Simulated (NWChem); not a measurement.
**the pair CClF3···CH3Cl, step by step**

Wanted: the energy (singlet C2H3Cl2F3, B3LYP-D3(BJ)/def2-SVP), then the energy (singlet CClF3, B3LYP-D3(BJ)/def2-SVP), then the energy (singlet CH3Cl, B3LYP-D3(BJ)/def2-SVP), then the energy (singlet CClF3, B3LYP-D3(BJ)/def2-SVP), then a single-point energy (singlet CH3Cl, B3LYP-D3(BJ)/def2-SVP) of C2H3Cl2F3 and its partners. 

The calculation is run with NWChem 7.3.0.

## (1) Starting point

C2H3Cl2F3: 10 atoms, total charge 0, spin state singlet. The two molecules were placed rigidly side by side, at 0.8 times their contact distance; the pair isn't optimised.

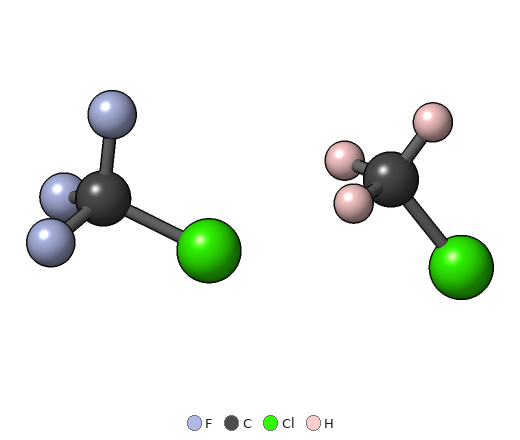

The structure, seen from a chosen angle (fluorine light blue, carbon dark grey, chlorine green, hydrogen pink).

## (2) The energy at B3LYP-D3(BJ)/def2-SVP (run 1)

c2h3cl2f3.nw

```
start c2h3cl2f3
title "C2H3Cl2F3 B3LYP"
memory 2200 mb

geometry units angstrom noautosym nocenter noautoz
   F      0.203720     0.033840     1.334380
   C     -0.012180    -0.067760     0.034380
   F     -1.259580    -0.459860    -0.158820
   F      0.801720    -0.984260    -0.460220
   Cl     0.266320     1.478040    -0.749720
   C      0.424720     4.188050     0.275790
   Cl     0.251080     5.273220    -1.115500
   H      0.638820     4.785850     1.158600
   H      1.243010     3.499110     0.079520
   H     -0.505520     3.640410     0.407860
end

basis "ao basis" spherical bse
   * library def2-SVP
end

dft
   xc b3lyp
   disp vdw 4
   grid fine
   convergence energy 1e-08
   maxiter 100
   mulliken
   print low
end

task dft energy
```

Run with:

```sh
$ nwchem c2h3cl2f3.nw > c2h3cl2f3.out
```

Log:

```text
[...]
 d= 0,ls=0.0,diis     1  -1297.1446666994 -1.75D+03  1.65D-02  2.28D+00     2.4
[...]
 d= 0,ls=0.0,diis    10  -1297.3890982153 -8.10D-10  1.17D-07  5.37D-10    20.0
         Total DFT energy =    -1297.389098215289
      One electron energy =    -2698.329805056154
           Coulomb energy =     1045.701635877455
    Exchange-Corr. energy =      -99.923409856714
 Nuclear repulsion energy =      455.174731645086
    Dispersion correction =       -0.012250824962
[...]
      Total Density - Mulliken Population Analysis
     ---------------------------------------------
    Atom       Charge   Shell Charges
 -----------   ------   -------------------------------------------------------
    1 F    9     9.13   1.99  1.14  0.76  3.36  1.88  0.01
    2 C    6     5.51   1.99  0.94  0.02  1.87  0.49  0.21
    3 F    9     9.13   1.99  1.14  0.76  3.36  1.87  0.01
    4 F    9     9.13   1.99  1.14  0.76  3.36  1.87  0.01
    5 Cl  17    17.08   2.00  1.98  1.29  0.68  5.93  2.18  2.98  0.04
    6 C    6     6.00   1.99  0.92  0.16  2.08  0.82  0.04
    7 Cl  17    17.19   2.00  1.98  1.26  0.71  5.93  2.16  3.11  0.03
    8 H    1     0.94   0.74  0.17  0.02
    9 H    1     0.94   0.75  0.17  0.02
   10 H    1     0.94   0.74  0.17  0.02
[...]
```

Wall time 21 s (1 thread of Intel Xeon Platinum 8488C (Sapphire Rapids), shared host); peak memory 0.12 GiB.

## (3) CClF3: a single-point energy at B3LYP-D3(BJ)/def2-SVP (run 2)

cclf3.nw

```
start cclf3
memory 2200 mb

geometry units angstrom noautosym nocenter noautoz
F      0.203720     0.033840     1.334380
C     -0.012180    -0.067760     0.034380
F     -1.259580    -0.459860    -0.158820
F      0.801720    -0.984260    -0.460220
Cl     0.266320     1.478040    -0.749720
end

basis spherical bse
F library def2-SVP
C library def2-SVP
Cl library def2-SVP
end

dft
xc b3lyp
disp vdw 4
grid fine
convergence energy 1e-08
iterations 100
mulliken
noprint "final vectors analysis"
end

task dft
```

Run with:

```sh
$ nwchem cclf3.nw > cclf3.out
```

Log:

```text
[...]
          Wavefunction type:  closed shell.
          No. of atoms     :     5
          No. of electrons :    50
[...]
          Charge           :     0
          Spin multiplicity:     1
[...]
          AO basis - number of functions:    74
[...]
              XC Information
              --------------
                         B3LYP Method XC Potential
                     Hartree-Fock (Exact) Exchange  0.200
                        Slater Exchange Functional  0.800 local
                    Becke 1988 Exchange Functional  0.720 non-local
              Lee-Yang-Parr Correlation Functional  0.810
                  VWN I RPA Correlation Functional  0.190 local
[...]
 d= 0,ls=0.0,diis     1   -797.2244180828 -1.05D+03  2.58D-02  2.05D+00     0.8
[...]
 d= 0,ls=0.0,diis     8   -797.4444968982 -4.15D-09  2.01D-06  4.57D-08     5.1
         Total DFT energy =     -797.444496898238
      One electron energy =    -1603.202630741942
           Coulomb energy =      619.632020145430
    Exchange-Corr. energy =      -65.097643587827
 Nuclear repulsion energy =      251.228643374385
    Dispersion correction =       -0.004886088284
[...]
      Total Density - Mulliken Population Analysis
     ---------------------------------------------
    Atom       Charge   Shell Charges
 -----------   ------   -------------------------------------------------------
    1 F    9     9.13   1.99  1.14  0.76  3.36  1.88  0.01
    2 C    6     5.51   1.99  0.94  0.02  1.87  0.49  0.21
    3 F    9     9.13   1.99  1.14  0.76  3.36  1.88  0.01
    4 F    9     9.13   1.99  1.14  0.76  3.36  1.88  0.01
    5 Cl  17    17.09   2.00  1.98  1.28  0.68  5.93  2.18  3.00  0.03
[...]
```

Run time: 5.7 s. Hardware: 1 thread of Intel Xeon Platinum 8488C (Sapphire Rapids), shared host; peak memory 0.11 GiB.

## (4) CH3Cl: a single-point energy at B3LYP-D3(BJ)/def2-SVP (run 3)

mol.nw

```
start mol
title "CH3Cl"
memory total 2200 mb

geometry units angstrom noautosym nocenter noautoz
C        0.424720       4.188050       0.275790
Cl       0.251080       5.273220      -1.115500
H        0.638820       4.785850       1.158600
H        1.243010       3.499110       0.079520
H       -0.505520       3.640410       0.407860
end

basis spherical bse
C library def2-SVP
Cl library def2-SVP
H library def2-SVP
end

dft
xc b3lyp
mult 1
disp vdw 4
grid fine
convergence energy 1e-08
maxiter 100
mulliken
print low
end

task dft energy
```

Run with:

```sh
$ nwchem mol.nw > mol.out
```

Log:

```text
[...]
 d= 0,ls=0.0,diis     1   -499.9249804142 -5.51D+02  1.21D-02  2.36D-01     0.5
[...]
 d= 0,ls=0.0,diis     8   -499.9500759674 -4.80D-10  1.55D-07  4.42D-11     2.8
         Total DFT energy =     -499.950075967432
      One electron energy =     -790.688566732290
           Coulomb energy =      274.015062718836
    Exchange-Corr. energy =      -34.810995858264
 Nuclear repulsion energy =       51.538253966961
    Dispersion correction =       -0.003830062675
[...]
      Total Density - Mulliken Population Analysis
     ---------------------------------------------
    Atom       Charge   Shell Charges
 -----------   ------   -------------------------------------------------------
    1 C    6     5.99   1.99  0.92  0.15  2.08  0.82  0.04
    2 Cl  17    17.19   2.00  1.98  1.26  0.71  5.93  2.16  3.10  0.03
    3 H    1     0.94   0.74  0.17  0.02
    4 H    1     0.94   0.74  0.17  0.02
    5 H    1     0.94   0.74  0.17  0.02
[...]
```

Wall time 3.6 s (1 thread of Intel Xeon Platinum 8488C (Sapphire Rapids), shared host); peak memory 0.12 GiB.

## (5) CClF3 among ghost functions: the energy at B3LYP-D3(BJ)/def2-SVP (with ghost functions) (run 4)

work.nw

```
start work
title "CClF3 B3LYP"
memory total 2200 mb
geometry noautosym nocenter noautoz
  F      0.203720     0.033840     1.334380
  C     -0.012180    -0.067760     0.034380
  F     -1.259580    -0.459860    -0.158820
  F      0.801720    -0.984260    -0.460220
  Cl     0.266320     1.478040    -0.749720
  bqC      0.424720     4.188050     0.275790
  bqCl     0.251080     5.273220    -1.115500
  bqH      0.638820     4.785850     1.158600
  bqH      1.243010     3.499110     0.079520
  bqH     -0.505520     3.640410     0.407860
end
basis spherical bse
  F library def2-SVP
  C library def2-SVP
  Cl library def2-SVP
  bqC library C def2-SVP
  bqCl library Cl def2-SVP
  bqH library H def2-SVP
end
dft
  xc b3lyp
  disp vdw 4
  grid fine
  convergence energy 1e-08
  maxiter 100
  mulliken
  print low
end
task dft energy
```

Run with:

```sh
$ nwchem work.nw > work.out
```

Log:

```text
[...]
 d= 0,ls=0.0,diis     1   -797.2259614601 -1.05D+03  1.58D-02  2.05D+00     2.2
[...]
 d= 0,ls=0.0,diis     8   -797.4467152493 -5.52D-09  1.69D-06  7.98D-08    15.2
         Total DFT energy =     -797.446715249291
      One electron energy =    -1603.075098466977
           Coulomb energy =      619.494096923839
    Exchange-Corr. energy =      -65.089470992254
 Nuclear repulsion energy =      251.228643374385
    Dispersion correction =       -0.004886088284
[...]
      Total Density - Mulliken Population Analysis
     ---------------------------------------------
    Atom       Charge   Shell Charges
 -----------   ------   -------------------------------------------------------
    1 F    9     9.13   1.99  1.14  0.76  3.36  1.87  0.01
    2 C    6     5.51   1.99  0.94  0.02  1.87  0.49  0.21
    3 F    9     9.13   1.99  1.14  0.76  3.36  1.87  0.01
    4 F    9     9.13   1.99  1.14  0.76  3.36  1.87  0.01
    5 Cl  17    17.06   2.00  1.98  1.29  0.67  5.93  2.18  2.97  0.03
    6 X    0    -0.02  -0.00  0.00 -0.02  0.00 -0.01  0.00
    7 X    0     0.00   0.00  0.00 -0.00  0.00  0.00 -0.00  0.00  0.00
    8 X    0    -0.00  -0.00 -0.00 -0.00
    9 X    0     0.03   0.00  0.03 -0.00
   10 X    0     0.03   0.00  0.03  0.00
[...]
```

Wall time 16 s (1 thread of Intel Xeon Platinum 8488C (Sapphire Rapids), shared host); peak memory 0.12 GiB.

## (6) CH3Cl among ghost functions: a single-point energy at B3LYP-D3(BJ)/def2-SVP (with ghost functions) (run 5)

ch3cl.nw

```
start ch3cl
memory 2200 mb

geometry noautosym nocenter noautoz
  C     0.424720    4.188050    0.275790
  Cl    0.251080    5.273220   -1.115500
  H     0.638820    4.785850    1.158600
  H     1.243010    3.499110    0.079520
  H    -0.505520    3.640410    0.407860
  bqF      0.203720     0.033840     1.334380
  bqC     -0.012180    -0.067760     0.034380
  bqF     -1.259580    -0.459860    -0.158820
  bqF      0.801720    -0.984260    -0.460220
  bqCl     0.266320     1.478040    -0.749720
end

basis spherical bse
  C library def2-SVP
  Cl library def2-SVP
  H library def2-SVP
  bqF library F def2-SVP
  bqC library C def2-SVP
  bqCl library Cl def2-SVP
end

dft
  xc b3lyp
  disp vdw 4
  grid fine
  convergence energy 1e-08
  maxiter 100
  mulliken
  print low
end

task dft energy
```

Run with:

```sh
$ nwchem ch3cl.nw > ch3cl.out
```

Log:

```text
[...]
 d= 0,ls=0.0,diis     1   -499.9252475634 -5.51D+02  4.70D-03  2.37D-01     2.0
[...]
 d= 0,ls=0.0,diis     8   -499.9503599960 -4.87D-10  6.11D-08  4.54D-11    14.2
         Total DFT energy =     -499.950359995964
      One electron energy =     -790.682173205424
           Coulomb energy =      274.007917145626
    Exchange-Corr. energy =      -34.810527840453
 Nuclear repulsion energy =       51.538253966961
    Dispersion correction =       -0.003830062675
[...]
      Total Density - Mulliken Population Analysis
     ---------------------------------------------
    Atom       Charge   Shell Charges
 -----------   ------   -------------------------------------------------------
    1 C    6     6.00   1.99  0.92  0.15  2.08  0.82  0.04
    2 Cl  17    17.19   2.00  1.98  1.26  0.71  5.93  2.16  3.11  0.03
    3 H    1     0.94   0.74  0.17  0.02
    4 H    1     0.93   0.74  0.16  0.02
    5 H    1     0.94   0.74  0.17  0.02
    6 X    0     0.00   0.00 -0.00  0.00 -0.00  0.00  0.00
    7 X    0    -0.00   0.00 -0.00  0.00 -0.00 -0.00 -0.00
    8 X    0    -0.00  -0.00  0.00 -0.00 -0.00 -0.00 -0.00
    9 X    0    -0.00  -0.00  0.00 -0.00 -0.00 -0.00 -0.00
   10 X    0     0.01   0.00  0.00 -0.00  0.00  0.00 -0.00  0.00  0.00
[...]
```

Run time: 15 s. Hardware: 1 thread of Intel Xeon Platinum 8488C (Sapphire Rapids), shared host; peak memory 0.12 GiB.

## (7) Results

| quantity | value |
| --- | --- |
| run 1, B3LYP-D3(BJ)/def2-SVP: total energy | -1297.38910 Eh |
| run 1, B3LYP-D3(BJ)/def2-SVP: dispersion energy | -32.16 kJ/mol |
| CClF3: total energy | -797.44450 Eh |
| CClF3: dipole moment | 0.34 D |
| CClF3: dispersion energy | -12.83 kJ/mol |
| CH3Cl: total energy | -499.95008 Eh |
| CH3Cl: dispersion energy | -10.06 kJ/mol |
| CClF3 among ghost functions: total energy | -797.44672 Eh |
| CClF3 among ghost functions: dispersion energy | -12.83 kJ/mol |
| CH3Cl among ghost functions: total energy | -499.95036 Eh |
| CH3Cl among ghost functions: dispersion energy | -10.06 kJ/mol |
| interaction energy of the rigid parts CClF3 and CH3Cl (parts in their own basis; closest atoms 2.39 Å apart) | 0.149 eV |
| interaction energy of the rigid parts CClF3 and CH3Cl (parts in the whole basis, counterpoise; closest atoms 2.39 Å apart) | 0.217 eV |

In words: The interaction energy of the rigid parts CClF3 and CH3Cl (parts in their own basis; closest atoms 2.39 Å apart) is 0.15 eV (3.4 kcal/mol): the parts repel at this shape. Without counterpoise this holds the superposition error of the basis. The interaction energy of the rigid parts CClF3 and CH3Cl (parts in the whole basis, counterpoise; closest atoms 2.39 Å apart) is 0.22 eV (5.0 kcal/mol): the parts repel at this shape. The basis-set superposition error is 6.6 kJ/mol. Mulliken charges (CClF3) run from -0.13 on F1 to +0.49 on C2.
